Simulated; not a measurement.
# TiGe (model cell, started as zinc blende): phonon inputs changed

Wanted: the effect of changed and faulty phonon settings on TiGe (model cell, started as zinc blende).

Method: DFT PBE, scalar-relativistic, plane waves, PAW.

The structure was built from a prototype and need not be the compound's stable phase.

## (1) Starting point

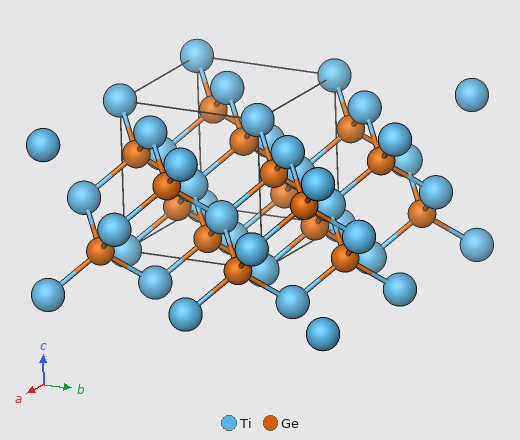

The starting structure, seen slightly off an axis (titanium blue, germanium orange). 2×2×1 cells are drawn. This picture shows the conventional cell, with its axes. Bonds to atoms that aren't drawn are left out. Some periodic images of atoms are drawn too.

Structure file:

```cif
data_structure
_symmetry_space_group_name_H-M 'P 1'
_symmetry_Int_Tables_number 1
_cell_length_a 4.1338
_cell_length_b 4.1338
_cell_length_c 4.1338
_cell_angle_alpha 60.000
_cell_angle_beta 60.000
_cell_angle_gamma 60.000
_cell_volume 49.95
loop_
_atom_site_label
_atom_site_type_symbol
_atom_site_fract_x
_atom_site_fract_y
_atom_site_fract_z
_atom_site_occupancy
Ti1 Ti 0.00000 0.00000 0.00000 1
Ge2 Ge 0.25000 0.25000 0.25000 1
```

## (2) Modes at Γ

The cell comes from relaxations at this level that are not shown. The zone centre comes first: it holds the modes that light can see, as far as symmetry allows. No field response is asked.

input.yaml

```yaml
crystal:
  lattice:
    - [0.0, 2.9230550389, 2.9230550389]
    - [2.9230550389, 0.0, 2.9230550389]
    - [2.9230550389, 2.9230550389, 0.0]
  atoms:
    - { symbol: Ti, position: [0.0, 0.0, 0.0] }
    - { symbol: Ge, position: [0.25, 0.25, 0.25] }
kpoints:
  mp_grid: { grid: [12, 12, 12] }
hamiltonian:
  xc: pbe
scf:
  occupations: { method: gaussian, width: 0.01 }
output:
  eigenvalues: true
phonons:
  method: dfpt
```

On the command line:

```console
dft run input.yaml --threads 4 --pin off --max-ram 7168MiB --backend cpu --events-out ev --progress --plain --runs-dir out
```

Numbers of over 12 decimals in the logs are rounded to 6 here.

What it wrote:

```text
zone centre: on kpoints.mp_grid the ground state, and the responses unless they are solved on pairs of k-points, stand on 163 of the mesh's 1728 k-points, reduced under 8 symmetry operations, with k and −k counted as one. Each operation leaves every solved displacement unchanged or reverses it
Engine: dft, aarch64-unknown-linux-gnu
Pseudopotentials: kind: paw
Pseudopotential: Ti, paw, valence charge 12, recommended cutoff 420 eV (normal), Ti.paw
Pseudopotential: Ge, paw, valence charge 14, recommended cutoff 420 eV (normal), Ge.paw
Functional definition: PBE
  parameter kappa = 0.804
  parameter beta = 0.066725
  exchange = pbe_x(kappa = kappa, mu = beta*pi^2/3)
  correlation = pbe_c(beta = beta)
Crystal: 2 atoms, lattice volume = 49.951 Å³
Basis set: ecut = 420 eV, 941 PW (Γ), exchange–correlation on 60×60×60 points (8 copies of the dense FFT grid, shifted against one another)
Bands: 17, of which v1, the nominal top of the filled ones, is band 13 counted from 1 (12 counted from 0)
Symmetry: 24 space group operations
k-points: 163 of 1728 (irreducible under 8 space group operations, time reversal used)
Non-local potential: Ti, projectors of the file, l = 0: 3, l = 1: 2, l = 2: 3, l = 3: 1
Non-local potential: Ge, projectors of the file, l = 0: 2, l = 1: 2, l = 2: 3, l = 3: 1
PAW form: soft (Blöchl's): semilocal exchange-correlation on the pseudo side does not see the compensation charge
PAW one-centre angular grid: Ti, 590 points (default); XC on 64 Gauss nodes
PAW one-centre angular grid: Ge, 590 points (default); XC on 64 Gauss nodes
Initial density: superposition of atomic densities (neutral atoms: chi_scale 0, normalization atom), corrected by the library's trained network
Initial wavefunctions: pseudopotential atomic-orbital guess
Functional: x = pbe(κ = 0.804, μ = 0.219515), c = pbe(β = 0.066725)
SCF iter   1: F=—  HF=-6793.814277 eV  |F-HF|=—  |Δ(HF+E_count)|=         —  Δρ=6.07e-3  dr2=2.91e-2  ethr=1.77e-3  ⟨swp⟩=5.5  Hψ=12098  notcnv=0
preconditioner: auto → none  [insulator: Δε(μ)=0.290 eV  Ē_g=4.547 eV  σ=0.010 eV  W_gap=1.00  n_scr=14 (ndim 8)  ℏωp=14.9 eV  f_vac=0.002  D(μ)=0.00/eV (n_scr^D=0)  ε∞_Penn≈11.7]
SCF iter   2: F=—  HF=-6793.810745 eV  |F-HF|=—  |Δ(HF+E_count)|=   3.53e-3  Δρ=2.15e-3  dr2=2.56e-3  ethr=1.12e-4  ⟨swp⟩=2.0  Hψ=4720  notcnv=0
SCF iter   3: F=—  HF=-6793.810796 eV  |F-HF|=—  |Δ(HF+E_count)|=   5.18e-5  Δρ=4.80e-4  dr2=5.45e-5  ethr=9.83e-6  ⟨swp⟩=2.7  Hψ=4607  notcnv=0
SCF iter   4: F=—  HF=-6793.810802 eV  |F-HF|=—  |Δ(HF+E_count)|=   5.28e-6  Δρ=1.60e-4  dr2=6.70e-6  ethr=2.10e-7  ⟨swp⟩=2.0  Hψ=4238  notcnv=0
SCF iter   5: F=—  HF=-6793.810805 eV  |F-HF|=—  |Δ(HF+E_count)|=   3.26e-6  Δρ=1.54e-5  dr2=5.38e-8  ethr=2.58e-8  ⟨swp⟩=2.0  Hψ=4238  notcnv=0
SCF iter   6: F=—  HF=-6793.810804 eV  |F-HF|=—  |Δ(HF+E_count)|=   1.28e-6  Δρ=3.09e-6  dr2=2.45e-9  ethr=2.07e-10  ⟨swp⟩=2.0  Hψ=4727  notcnv=0
SCF iter   7: F=—  HF=-6793.810804 eV  |F-HF|=—  |Δ(HF+E_count)|=   5.12e-9  Δρ=3.90e-7  dr2=7.93e-11  ethr=9.44e-12  ⟨swp⟩=3.0  Hψ=4890  notcnv=0
SCF iter   8: F=-6793.810804 eV  HF=-6793.810804 eV  |F-HF|=3.64e-12  |Δ(HF+E_count)|=  1.82e-12  Δρ=1.06e-7  dr2=5.70e-12  ethr=1.00e-12  ⟨swp⟩=5.1  Hψ=10455  notcnv=0
SCF 1 converged in 8 iterations: F = -6793.810804 eV  dr2 = 5.70e-12
  greatest PAW one-centre occupation: 0.999 electrons in one spin orbital (limit 2), on the Ti atom at site 0 (counted from 0), in its partial waves of l = 0
DFPT response loops at Γ: preconditioner auto → none (the input reference at scf.mixing.eps_inf says where Resta's filter doesn't serve); β = 0.50; Broyden in place of MSR1
SCF converged after 8 iterations
Free energy (F): -6793.810804 eV
Harris-Foulkes:  -6793.810804 eV  (|F-HF|=3.64e-12)
Internal energy: -6793.810804 eV  (E = F + TS)
E sigma→0 (E₀):  -6793.810804 eV
Fermi energy:    7.151807 eV
--- Per-component energies (eV) ---
  E_band       = -381.518906
  E_kinetic    = 381.739161
  E_local      = -3701.641739  (includes V_loc(G=0)·N_el)
  E_nonlocal   = 426.752357
  E_hartree    = 1589.182975
  E_xc         = -171.844655
  E_vxc        = -184.829133  (∫ρ·V_xc dr)
  E_paw        = -3066.337700  (= ΣΔE_a)
  E_vpaw       = -481.905898  (= ΣTr[D̂ρ^β])
  E_aug_tail   = 0.000431  (compensation charges beyond the density's cutoff)
  E_ewald      = -2251.661634
  E_smearing   = -0.000000  (= −TS)
  E_closure    = 0.000000  (closes the sum)
  Σ components = -6793.810804   (vs F -6793.810804, Δ=0.00e0)
--- Band table (eV; the first three rows and the last of 163) ---
  k-point 0: bands = [... 9 lower, -1.5469, 6.0925, 6.0925, 6.0925, 8.1286, 8.1286, 11.8806, 13.1769]
  k-point 1: bands = [... 9 lower, -1.4798, 5.9774, 6.1186, 6.1186, 8.1125, 8.1125, 11.7685, 12.9422]
  k-point 2: bands = [... 9 lower, -1.2874, 5.6789, 6.1863, 6.1863, 8.0835, 8.0835, 11.0716, 12.6197]
  k-point 162: bands = [... 9 lower, 0.1558, 5.2359, 5.7168, 6.8769, 7.2869, 8.1278, 8.5806, 9.0601]
--- Phonons (Γ-DFPT): 2 representative perturbations + reference, on 163 of 1728 k-points (Σ response iterations 6) ---
  k mesh reduced under 8 symmetry operations, with k and −k counted as one. Each operation leaves every solved displacement unchanged or reverses it
  ASR residual: 3.951e-5 → 0.000e0 eV/Å²; symmetrization residual: 5.529e-6 eV/Å²
  ASR residual per site (eV/Å²): 3.95e-5 8.36e-6
  Γ frequencies (cm⁻¹): 0.00 0.00 0.00 243.07 243.07 243.07
  non-analytic LO–TO correction: not included (Born effective charges unavailable; polar crystals: no LO–TO splitting at Γ)
```

The job ended after 23 s (4 threads of Arm Neoverse N1, shared host; peak memory 0.71 GiB).

In the SCF lines HF is the Harris–Foulkes energy and dr2 the Hartree energy of the density residual, in eV; the loop may stop once dr2 is under the threshold and the program's other checks hold. Hψ counts applications of the Hamiltonian.

Numbers from this step:

| Property | Result |
| --- | --- |
| gap on the k-mesh | 0.2457 eV |
| volume per atom | 24.98 Å³ |
| sum-rule residual before enforcement | 3.95e-5 eV/Å² |
| point group | -43m |
| highest optical mode at the zone centre (no LO-TO term) | 243.1 cm⁻¹ |
| lowest optical zone-centre mode | 243.1 cm⁻¹ |

Without the LO-TO term. Patterns of degenerate modes are one choice out of their space. The modes at Γ (shares of kinetic energy by element, %):

```csv
mode,frequency (cm⁻¹),symmetry,Ti %,Ge %
1,0.0,acoustic,40,60
2,0.0,acoustic,40,60
3,0.0,acoustic,40,60
4,243.1,T2,60,40
5,243.1,T2,60,40
6,243.1,T2,60,40
```

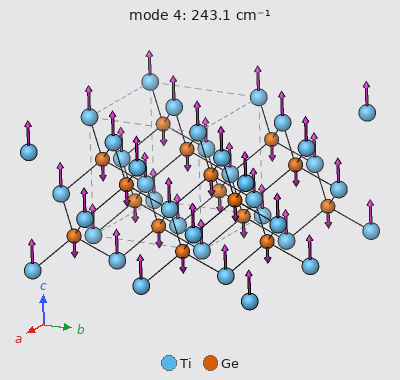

Displacement patterns of mode 4 at Γ; arrows are exaggerated. Bonds to atoms that aren't drawn are left out. 2×2×1 conventional cells are drawn. Some periodic images of atoms are drawn too.

Before it was imposed, the acoustic sum rule was missed by 4.0e-5 eV/Å². Small misses are needed for a sound result but don't prove that mesh and cutoff are converged. The lowest optical mode is real, 243 cm⁻¹.

## (3) Response at finite wavevector

Stability and thermal properties need the whole zone. Linear response on a 4×4×4 q mesh gives force constants as far as a supercell of that size would.

input.yaml, as its differences from that of step 2:

```diff
@@ -18 +18,8 @@
   method: dfpt
+  qmesh: [4, 4, 4]
+  temperatures: { t_max: 1000, t_step: 50 }
+  qpath:
+    path:
+      - [[0.0, 0.0, 0.0], [-0.5, -0.5, 0.0], [-0.375, -0.375, 0.25]]
+      - [[-0.375, 0.0, 0.375], [0.0, 0.0, 0.0], [0.0, 0.0, 0.5], [-0.5, -0.25, 0.25], [-0.5, -0.5, 0.0]]
+    npoints: 10
```

What it wrote:

```text
Warning: phonons: the dynamical matrix that this run interpolates holds no multipole term above the dipole-dipole one, and a site of this crystal is no centre of inversion, so its interpolated transverse optical and acoustic branches and sound speeds can stay off near Gamma, and the density of states and the thermodynamics with them. What a run solves at a wave vector of phonons.qpoints, Gamma apart, where the deck admits one, is free of this, and under fd what a larger phonons.supercell samples
[...]
Crystal: 2 atoms, lattice volume = 49.951 Å³
Basis set: ecut = 420 eV, 941 PW (Γ), exchange–correlation on 60×60×60 points (8 copies of the dense FFT grid, shifted against one another)
Bands: 17, of which v1, the nominal top of the filled ones, is band 13 counted from 1 (12 counted from 0)
Symmetry: 24 space group operations
k-points: 72 of 1728 (time reversal used)
[...]
SCF iter   1: F=—  HF=-6793.814259 eV  |F-HF|=—  |Δ(HF+E_count)|=         —  Δρ=6.07e-3  dr2=2.91e-2  ethr=1.77e-3  ⟨swp⟩=5.4  Hψ=5349  notcnv=0
[...]
SCF iter   8: F=-6793.810804 eV  HF=-6793.810804 eV  |F-HF|=5.46e-12  |Δ(HF+E_count)|=  1.82e-12  Δρ=1.05e-7  dr2=5.64e-12  ethr=1.00e-12  ⟨swp⟩=5.2  Hψ=4619  notcnv=0
SCF 1 converged in 8 iterations: F = -6793.810804 eV  dr2 = 5.64e-12
[...]
iter 1 solved again at ethr=4.20e-8 eV; its pass at ethr=3.10e-3 eV (dr2=1.09e-5 eV) is discarded
SCF iter   1: F=—  HF=-6793.810806 eV  |F-HF|=—  |Δ(HF+E_count)|=         —  Δρ=2.70e-7  dr2=3.95e-11  ethr=4.20e-8  ⟨swp⟩=3.0  Hψ=8688  notcnv=0
eigensolver tolerance schedule: the retry pair's looser diagonalisation over-reported the residual by 276475.78 of it (diagonalisation noise at an unbounded share of the residual, at the tolerance the schedule requests for it); recorded, not acted on — ethr = c·dr2/N_el stays at c = 1.0e-1
[...]
SCF iter   2: F=—  HF=-6793.810804 eV  |F-HF|=—  |Δ(HF+E_count)|=   2.33e-6  Δρ=1.54e-7  dr2=1.12e-11  ethr=1.00e-12  ⟨swp⟩=3.5  Hψ=2882  notcnv=0
[...]
SCF iter   7: F=-6793.810804 eV  HF=-6793.810804 eV  |F-HF|=0.00e0  |Δ(HF+E_count)|=  9.09e-13  Δρ=4.27e-10  dr2=9.95e-17  ethr=1.00e-12  ⟨swp⟩=1.0  Hψ=2736  notcnv=0
SCF 2 converged in 7 iterations: F = -6793.810804 eV  dr2 = 9.95e-17
k-points: 280 of 1728 (irreducible under 4 space group operations, time reversal used)
[...]
SCF iter   2: F=-6793.810804 eV  HF=-6793.810804 eV  |F-HF|=9.09e-13  |Δ(HF+E_count)|=  2.82e-10  Δρ=2.90e-8  dr2=6.04e-13  ethr=1.00e-12  ⟨swp⟩=5.2  Hψ=15466  notcnv=0
SCF 3 converged in 2 iterations: F = -6793.810804 eV  dr2 = 6.04e-13
NSCF: frozen V_eff on 6 k-points
[...]
── the response to a field inside a basis, on 12×12×12 k-points: an SCF that follows is theirs, and a resumed run solves both again ──
Bands: 14, of which v1, the nominal top of the filled ones, is band 13 counted from 1 (12 counted from 0)
k-points: 182 of 1728 (irreducible under 6 space group operations, time reversal used)
[...]
Eigensolver: Dense (182 Hₖ)
SCF iter   1: F=—  HF=-6793.808841 eV  |F-HF|=—  |Δ(HF+E_count)|=         —  Δρ=1.25e-4  dr2=1.20e-6  ethr=1.00e-1
[...]
SCF iter   5: F=-6793.808843 eV  HF=-6793.808843 eV  |F-HF|=5.48e-10  |Δ(HF+E_count)|=   2.95e-8  Δρ=2.94e-6  dr2=1.88e-9  ethr=3.33e-10
SCF 1 converged in 5 iterations: F = -6793.808843 eV  dr2 = 1.88e-9
[...]
DFPT response loops at q = (0, 0, 0.25) (fractional): preconditioner auto → Resta (q_TF=auto, 2.447 Å⁻¹)  ε∞=15.6 (no band partly filled); β = 1.00, the filter's whole step (`scf.mixing.beta` (0.50) is not read by the response loops at its default; to damp them type it under 1.00, their step now; it binds the ground state too); Broyden in place of MSR1
[...]
SCF converged after 8 iterations
Free energy (F): -6793.810804 eV
[...]
Internal energy: -6793.810804 eV  (E = F + TS)
E sigma→0 (E₀):  -6793.810804 eV
Fermi energy:    7.151807 eV
[...]
--- Band table (eV; the first three rows and the last of 72) ---
  k-point 0: bands = [... 9 lower, -1.5469, 6.0925, 6.0925, 6.0925, 8.1286, 8.1286, 11.8806, 13.1769]
  k-point 1: bands = [... 9 lower, -1.4798, 5.9774, 6.1186, 6.1186, 8.1125, 8.1125, 11.7685, 12.9422]
  k-point 2: bands = [... 9 lower, -1.2874, 5.6789, 6.1863, 6.1863, 8.0835, 8.0835, 11.0716, 12.6197]
  k-point 71: bands = [... 9 lower, 0.1558, 5.2359, 5.7168, 6.8769, 7.2869, 8.1278, 8.5806, 9.0601]
--- Phonons (Γ-DFPT): 2 representative perturbations + reference (Σ response iterations 6) ---
  ASR residual: 3.857e-5 → 0.000e0 eV/Å²; symmetrization residual: 5.683e-6 eV/Å²
  ASR residual per site (eV/Å²): 3.86e-5 8.41e-6
  Γ frequencies (cm⁻¹): 0.00 0.00 0.00 243.07 243.07 243.07
  Unit cell's response to a homogeneous field: 3 representative field directions (Σ response iterations 15)
  ε∞ (high-frequency dielectric tensor):
       32.535980    -0.000000    -0.000000
       -0.000000    32.535980    -0.000000
       -0.000000    -0.000000    32.535980
  ε⁰ (static dielectric tensor): not given — the deck does not say what the cell's rigid motions are, and on a molecule in a box or a wire the rigid rotations would enter the sum over the modes at Γ. For a crystal or a slab, whose only rigid motions are the translations, set phonons.rigid_motions: translations.
  Born effective charges Z* (e; rows j = field, columns β = displacement):
    site 0:
         4.46820    0.00000    0.00000
         0.00000    4.46820    0.00000
        -0.00000    0.00000    4.46820
    site 1:
        -4.46820   -0.00000   -0.00000
        -0.00000   -4.46820   -0.00000
         0.00000   -0.00000   -4.46820
  Z* charge neutrality: 2.435e-3 e pre-enforcement
  solved inside a basis spanned on the 12×12×12 k-mesh, on 12×12×12 k-points, its susceptibility summed on 16×16×16: ε∞ is read to err by 1.2e-1, Z* by 2.3e-2 e; Z* is corrected for what the basis lacks
  optical modes at Γ without the LO–TO term, one row a degenerate level:
      ω (cm⁻¹)  modes    IR ((D/Å)²/amu)
        243.07      3            47.8930
  optical modes at Γ + LO–TO along q̂ = [1.0000, 0.0000, 0.0000]:
      ω (cm⁻¹)  modes    IR ((D/Å)²/amu)
        243.07      2            31.9286
        282.90      1            15.9643
  optical modes at Γ + LO–TO along q̂ = [0.0000, 1.0000, 0.0000]:
      ω (cm⁻¹)  modes    IR ((D/Å)²/amu)
        243.07      2            31.9286
        282.90      1            15.9643
  optical modes at Γ + LO–TO along q̂ = [0.0000, 0.0000, 1.0000]:
      ω (cm⁻¹)  modes    IR ((D/Å)²/amu)
        243.07      2            31.9286
        282.90      1            15.9643
--- Phonons (arbitrary-q DFPT): 8 irreducible q on the 4×4×4 mesh ---
  q = [0.0000, 0.0000, 0.0000] (star 1, of the zone-centre solve; hermiticity 1.81e-6, symmetrization 7.23e-13): -0.00 -0.00 0.00 243.07 243.07 243.07
  q = [0.0000, 0.0000, 0.2500] (star 8, 2 solved perturbations on 936 of 1728 k-point pairs; hermiticity 1.54e-6, symmetrization 8.72e-13): -23.01 -23.01 86.76 248.44 248.44 271.92
[...]
q = [0.0000, 0.2500, 0.2500] (star 6, 4 solved perturbations in 1608 linear systems a pass and spin channel, the states on 510 of 1728 k-point pairs; hermiticity 1.01e-6, symmetrization 5.20e-13): -29.41 -29.41 100.51 241.86 241.86 267.36
[...]
sum rule: each row above includes the acoustic sum rule's correction from the zone centre's row sums; it moved no ω² by more than (0.47 cm⁻¹)²
  mesh force constants: q→R imaginary residual 2.58e-18; ASR residual 3.857e-5 → 0.000e0 eV/Å²; symmetrization residual 5.329e-15 eV/Å²
  interpolated dispersion: 63 rows × 6 modes
  density of states and harmonic sums: on the 20×20×20 q-mesh, interpolated from the force constants of a 4×4×4 supercell (with the dipole–dipole term)
  largest difference from the sums on the solved wave vectors: F 4.43e-3 eV, S 5.77e-6 and C_V 1.48e-6 eV/K
  zero-point energy: 0.053801 eV/cell   skipped modes (ω ≤ 0): 513, of them read as no rigid motion or as one in doubt: 510 (2.000e0 modes/cell left out, lowest -37.68 cm⁻¹)   left out of the sums: 3.33e-1 of the cell's modes: C_V's classical limit lies that fraction below 3 k_B per atom; for a crystal, a wire or a layer, F and S can be off by more, and a phonons.interpolated_qmesh denser along its periods is the remedy for the sampling
```

Wall time 12 min (4 threads); peak memory 3.4 GiB.

This step gave:

```yaml
sum_rule_residual_before_enforcement: 3.86e-5 eV/Å²
lowest_frequency_on_the_path: -37.85 cm⁻¹
highest_frequency_on_the_path_or_at_a_solved_wavevector: 282.9 cm⁻¹
lowest_mode_on_the_q_mesh_acoustic_modes_at_gamma_apart: -32.61 cm⁻¹
```

Frequencies (cm⁻¹) solved at each irreducible wavevector; negative means imaginary. Frequencies by wavevector, by row:

```csv
q in reciprocal lattice units,star,mode 1,mode 2,mode 3,mode 4,mode 5,mode 6
0 0 0,1,0,0,0,243.1,243.1,243.1
0 0 0.25,8,-23,-23,86.8,248.4,248.4,271.9
0 0 -0.5,4,-23.6,-23.6,129.3,248.8,253.8,253.8
0 0.25 0.25,6,-29.4,-29.4,100.5,241.9,241.9,267.4
0 0.25 -0.5,24,-32.6,-24.9,152.4,234.9,242,245.6
0 0.25 -0.25,12,-27.3,-24.8,135.1,237.5,249.5,250.8
0 -0.5 -0.5,3,-24.8,-24.8,175.6,219,235.8,235.8
0.25 -0.5 -0.25,6,-30.6,-29.6,180.2,212.5,231.4,243.6
```

Symmetry leaves 8 wavevectors to solve. The lowest mode among them, the acoustic zeros apart, lies at q = (0, 0.25, -0.5) and is imaginary, 32.6i cm⁻¹, so the energy falls along it. Between them the interpolated path dips to 38i cm⁻¹.

## (4) Test: finite displacements in the unit cell alone

The change under test: finite displacements in the unit cell alone. Against the base run the input also has a cap on SCF iterations.

input.yaml, the sections that differ from step 3:

```yaml
scf:
  occupations: { method: gaussian, width: 0.01 }
  max_iter: 70
phonons:
  method: fd
# crystal, kpoints, hamiltonian, output: as in step 3
```

What it wrote:

```text
Error: invalid value for `phonons.supercell`: required by the finite-displacement method on a deck with neither qmesh nor qpoints — the diagonal repeat sets the real-space truncation of the force constants; set supercell: [n1, n2, n3], or qmesh: [n1, n2, n3] to solve the wavevectors of that mesh each in its own smallest supercell, or method: dfpt for the supercell-free response
```

It took 0.02 s on 4 threads; peak memory 0.15 GiB.

The input was rejected at the start.

The program's message: “Error: invalid value for `phonons.supercell`: required by the finite-displacement method on a deck with neither qmesh nor qpoints — the diagonal repeat sets the real-space truncation of the force cons …”

The fault put into the input: finite displacements without a supercell.

(Continued in part 2 of 2.)

[Logs are printed without paths, hosts, clocks, repeated set-up lines and the standing remarks that a program may print on its own settings, such as how far it seeks lower states.]

[Hosts, paths, dates, database ids (printed as entryN), source tags and the programs' standing remarks are cut or masked in the printed files.]
